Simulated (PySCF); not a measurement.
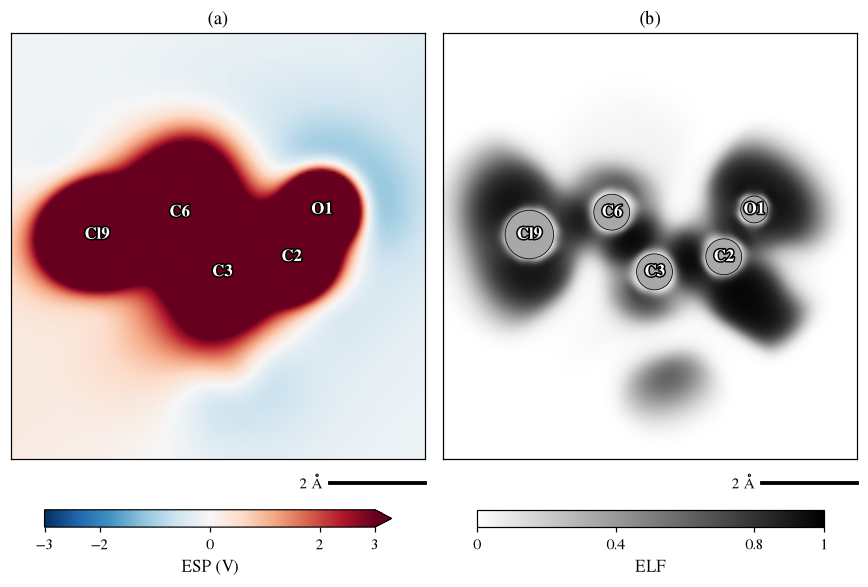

The picture shows: C4H3Cl3FO (doublet). (a) molecular electrostatic potential; (b) electron localisation function on the plane of atoms O1, C2 and C3. Grey discs cover the atomic cores in the ELF map.

Geometry: GFN2-xTB.

Theory: UKS B3LYP, pcH-1 on C Cl F H O, non-relativistic, mean-field spin-orbit, GIAO (PySCF 2.14.0, density-fitted response routines).

The calculation's input:

```
{"job": {"kind": "epr", "basis": "pcH-1"}, "charge": 0, "multiplicity": 2}
O     -0.465655    -0.573576     2.466309
C     -0.819795    -0.690169     1.346102
C     -0.190862    -0.474146     0.016138
C     -1.064009     0.509892    -0.787649
F     -2.248571    -0.089331    -1.095869
C      1.271618     0.004709     0.102811
Cl     2.238640    -1.157958     1.031467
Cl     1.366390     1.595377     0.879908
Cl     1.988449     0.130921    -1.538402
H     -0.208390    -1.437967    -0.507641
H     -0.575133     0.771897    -1.730629
H     -1.291484     1.409666    -0.208572
```

Command:

```sh
OMP_NUM_THREADS=1 python probes_run.py task.json out
```

Interpret the plot.

Answer. Atoms in the plane: O, C and Cl. C–O (1.18 Å): the ELF peaks at about 0.85 between the atoms; a short, multiple covalent bond. C–C (1.49 Å): the ELF peaks at about 0.95 between the atoms: a shared electron pair. C–Cl (1.80 Å): the ELF peaks at about 0.90 between the atoms: localised, covalent bonding. C–C (1.54 Å): the ELF peaks at about 0.95 between the atoms: a shared electron pair. The ELF also peaks beside C2, Cl9 and O1, away from the bonds: non-bonding electrons, paired or unpaired. Outside the dense part of the molecule the potential is most negative (−1.1 V) near O1.

The PySCF run behind this (12 atoms in its input) took 2.1 min of wall time on one thread of Arm Neoverse V2, with a peak memory of 1.1 GiB. The host was shared, so the time is rough.
